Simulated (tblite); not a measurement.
# GFN2-xTB run of C2H8AsGa (SMILES C=[CH][GaH2-][AsH3+])

What is the solvation energy at fixed shape (ALPB, aniline) of C2H8AsGa at GFN2-xTB? Input form: a Python script.

Program for the calculation: tblite 0.8.0.

## 1. Starting point

The species is C2H8AsGa (12 atoms), typed as a singlet with charge 0. SMILES: `C=[CH][GaH2-][AsH3+]`. Geometry: a GFN2-xTB relaxation, a rough one for these elements and not checked as a minimum.

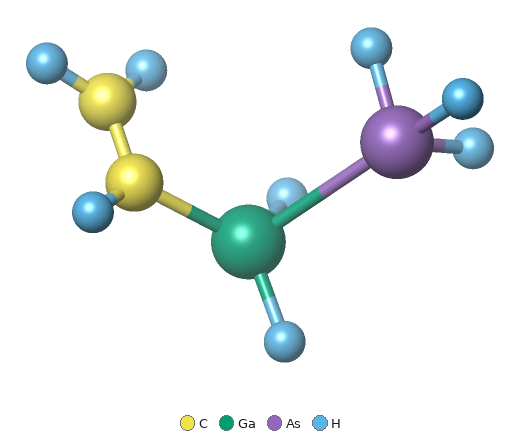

The structure, seen from a chosen angle (carbon yellow, gallium teal, arsenic purple, hydrogen blue).

## 2. A calculation of the kind “dissociation” at GFN2-xTB

Input file xtb_job.py:

```python
import json
import numpy as np
from tblite.interface import Calculator

symbols = ["C", "C", "Ga", "As", "H", "H", "H", "H", "H", "H", "H", "H"]
numbers = np.array([6, 6, 31, 33, 1, 1, 1, 1, 1, 1, 1, 1])
positions = np.array([
    [-0.785370, 2.102560, 0.196220],
    [0.039430, 1.474370, 1.030830],
    [-0.197320, -0.505470, 1.235950],
    [0.993180, -1.595470, -1.062320],
    [-1.552240, 1.549690, -0.341020],
    [-0.757040, 3.168430, 0.005170],
    [0.787560, 2.067030, 1.558970],
    [0.581500, -1.388930, 2.280150],
    [-1.504610, -1.135360, 0.603820],
    [0.141640, -0.912730, -2.077510],
    [0.262720, -2.872460, -1.301920],
    [1.990550, -1.951660, -2.128340],
]) / 0.529177210903

def run(atoms, charge, uhf):
    xtb = Calculator("GFN2-xTB", numbers[atoms], positions[atoms], charge=charge, uhf=uhf)
    xtb.set("verbosity", 0)
    return xtb.singlepoint()

res = run(list(range(len(numbers))), 0, 0)
a, b = [0, 1, 2, 3, 5, 6, 7, 8, 9, 10, 11], [4]  # atoms on either side of the bond
channels = [[0, 1, 0, 1], [1, 0, -1, 0]]  # charge and unpaired electrons of a, then of b
print(f"whole molecule: E = {res.get('energy'):.8f} Eh")
print("fragment a:", " ".join(symbols[i] for i in a), "  fragment b:", " ".join(symbols[i] for i in b))
de = []
for qa, na, qb, nb in channels:
    ea, eb = run(a, qa, na).get("energy"), run(b, qb, nb).get("energy")
    de.append(float(ea + eb - res.get("energy")))
    print(f"a({qa:+d}, {na}) + b({qb:+d}, {nb}): E(a) = {ea:.6f}, E(b) = {eb:.6f} Eh, snapping energy {de[-1] * 627.5095:.3f} kcal/mol")
out = {k: np.asarray(res.get(k)).tolist() for k in ("energy", "gradient", "charges", "dipole", "orbital-energies", "orbital-occupations")}
out.update(symbols=symbols, positions=(positions * 0.529177210903).tolist(), snap=de)
json.dump(out, open("results.json", "w"))
```

On the command line:

```bash
$ python xtb_job.py
```

Output:

```text
whole molecule: E = -11.83673505 Eh
fragment a: C C Ga As H H H H H H H   fragment b: H
a(+0, 1) + b(+0, 1): E(a) = -11.234340, E(b) = -0.393483 Eh, snapping energy 131.094 kcal/mol
a(+1, 0) + b(-1, 0): E(a) = -10.784326, E(b) = -0.610747 Eh, snapping energy 277.147 kcal/mol
```

Run time: 0.61 s. Hardware: 1 thread of Intel Xeon at 2.50GHz (Skylake/Cascade Lake), shared host; peak memory 0.068 GiB.

## 3. A calculation of the kind “dissociation” at GFN2-xTB (ALPB aniline)

Input file run.py:

```python
# GFN2-xTB bond snapping energies
import json
import numpy as np
from tblite.interface import Calculator

symbols = ["C", "C", "Ga", "As", "H", "H", "H", "H", "H", "H", "H", "H"]
numbers = np.array([6, 6, 31, 33, 1, 1, 1, 1, 1, 1, 1, 1])
positions = np.array([  # bohr
    [-1.484134, 3.973263, 0.370802],
    [0.074512, 2.786156, 1.947986],
    [-0.372881, -0.955200, 2.335607],
    [1.876838, -3.015001, -2.007494],
    [-2.933308, 2.928490, -0.644434],
    [-1.430598, 5.987465, 0.009770],
    [1.488273, 3.906121, 2.946026],
    [1.098876, -2.624697, 4.308859],
    [-2.843301, -2.145519, 1.141054],
    [0.267661, -1.724810, -3.925925],
    [0.496469, -5.428163, -2.460272],
    [3.761594, -3.688103, -4.021980],
])

def run(atoms, charge, uhf):
    tb = Calculator("GFN2-xTB", numbers[atoms], positions[atoms], charge=charge, uhf=uhf)
    tb.set("verbosity", 0)
    tb.add("alpb-solvation", "aniline")
    return tb.singlepoint()

res = run(list(range(len(numbers))), 0, 0)
a, b = [0, 1, 2, 3, 4, 5, 6, 7, 8, 9, 10], [11]  # atoms on either side of the bond
channels = [[0, 1, 0, 1], [1, 0, -1, 0]]  # charge and unpaired electrons of a, then of b
print(f"whole molecule: E = {res.get('energy'):.8f} Eh")
print("fragment a:", " ".join(symbols[i] for i in a), "  fragment b:", " ".join(symbols[i] for i in b))
de = []
for qa, na, qb, nb in channels:
    ea, eb = run(a, qa, na).get("energy"), run(b, qb, nb).get("energy")
    de.append(float(ea + eb - res.get("energy")))
    print(f"a({qa:+d}, {na}) + b({qb:+d}, {nb}): E(a) = {ea:.6f}, E(b) = {eb:.6f} Eh, snapping energy {de[-1] * 627.5095:.3f} kcal/mol")
out = {k: np.asarray(res.get(k)).tolist() for k in ("energy", "gradient", "charges", "dipole", "orbital-energies", "orbital-occupations")}
out.update(symbols=symbols, positions=(positions * 0.529177210903).tolist(), snap=de)
json.dump(out, open("results.json", "w"))
```

On the command line:

```bash
$ python run.py
```

Output:

```text
whole molecule: E = -11.84806031 Eh
fragment a: C C Ga As H H H H H H H   fragment b: H
a(+0, 1) + b(+0, 1): E(a) = -11.307265, E(b) = -0.392858 Eh, snapping energy 92.832 kcal/mol
a(+1, 0) + b(-1, 0): E(a) = -10.902359, E(b) = -0.795993 Eh, snapping energy 93.943 kcal/mol
```

Wall time 0.64 s (1 thread of Intel Xeon at 2.50GHz (Skylake/Cascade Lake), shared host); peak memory 0.068 GiB.

## 4. What came out

Level: GFN2-xTB.

```
                                        quantity         value
                         gas phase: total energy  -11.83674 Eh
                        gas phase: dipole moment        2.29 D
                          gas phase: HOMO energy     -10.53 eV
                          gas phase: LUMO energy      -6.38 eV
                        gas phase: HOMO–LUMO gap       4.16 eV
             gas phase: largest force on an atom    0.014 eV/Å
                     ALPB, aniline: total energy  -11.84806 Eh
                    ALPB, aniline: dipole moment        2.49 D
                      ALPB, aniline: HOMO energy     -10.55 eV
                      ALPB, aniline: LUMO energy      -6.36 eV
                    ALPB, aniline: HOMO–LUMO gap       4.19 eV
         ALPB, aniline: largest force on an atom    0.063 eV/Å
energy change from gas to solvent at fixed shape     -0.308 eV
```

The solvent model (ALPB, aniline) lowers the energy by 0.31 eV (−7.1 kcal/mol) at the same shape. Mulliken charges (gas phase) run from -0.11 on H9 to +0.12 on As4. Mulliken charges (ALPB, aniline) run from -0.12 on H9 to +0.13 on As4.
